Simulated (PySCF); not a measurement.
C$_{2}$H$_{9}$NSi$_{2}$ (SMILES C=C[SiH2][SiH2]N)

```xyz
14

C    -2.3587   -0.2954   -0.6070
C    -1.9599    0.0273    0.6606
Si   -0.2987    0.7349    1.0369
Si    1.2812   -0.4670    0.0067
N     2.8374   -0.5776    0.8335
H    -3.3405   -0.5576   -0.9297
H    -1.7329   -0.4171   -1.4359
H    -2.6993   -0.0783    1.5044
H     0.0142    1.2729    2.3687
H    -0.5695    2.1372    0.3834
H     1.1725   -1.8330   -0.4646
H     1.6847    0.5098   -1.0502
H     3.1316   -0.0392    1.6103
H     3.6647   -0.6122    0.2651
```

Geometry: GFN2-xTB, MD frame at 250 fs, 300 K.

All numbers below come from PBE0/pcSseg-1, SCF density, gas phase, non-relativistic (PySCF).

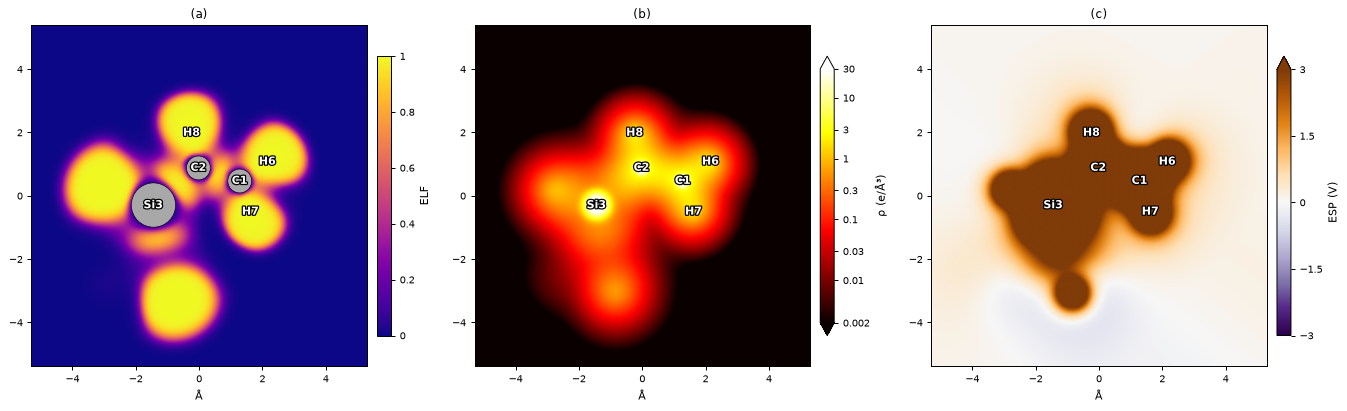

Figure 1. (a) electron localisation function; (b) electron density; (c) molecular electrostatic potential on the plane of atoms C1, C2 and H8. Grey discs cover the atomic cores in the ELF map.

Question: What do the fields say about this system?

Answer: Atoms in the plane: C, Si and H. C–C (1.37 Å): the density is about 2.1 e/Å³ at the midpoint; the ELF peaks at about 0.95 between the atoms; a covalent bond. C–Si (1.84 Å): ρ is about 0.97 e/Å³ halfway; the ELF peaks at about 0.95 between the atoms; a covalent bond. C–H (1.05 Å): ρ at the midpoint is about 2.2 e/Å³; the ELF climbs to about 1 towards the hydrogen, as it does in any bond to H: a covalent bond by its length. In this plane, outside the dense part of the molecule, the potential is most negative (−0.4 V) near H12, which lies off the plane.

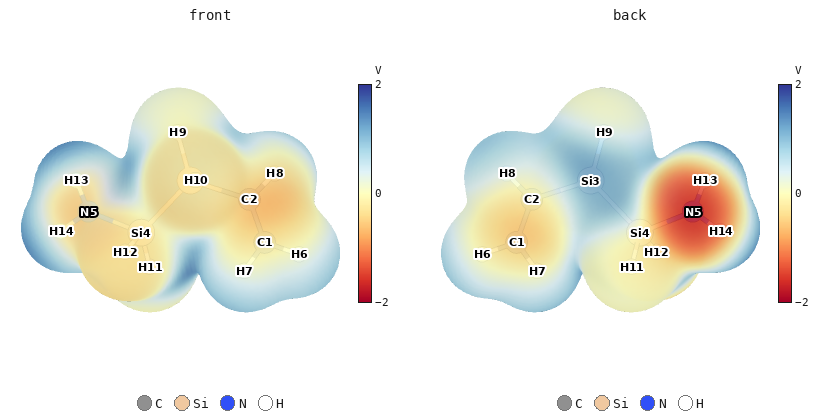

Figure 2. The molecular electrostatic potential painted on the density surface at 0.002 e/bohr³, seen from the front and from behind; red is negative and blue positive.

Question: Where is the surface potential most negative and most positive?

Answer: The most negative region (about −1.6 V, or −37 kcal/mol for a unit charge) lies over N5, the most positive (about +1.4 V, or +32 kcal/mol for a unit charge) over Si4, H13 and H14. N5 is a likely acceptor of a hydrogen bond.

Question: What dipole moment does the calculation give?

Answer: Its dipole moment is 0.25 D.

Run time: the PBE0/pcSseg-1 NMR shielding run behind this (14 atoms in its input) took 46 s of wall time on one thread (processor not recorded).
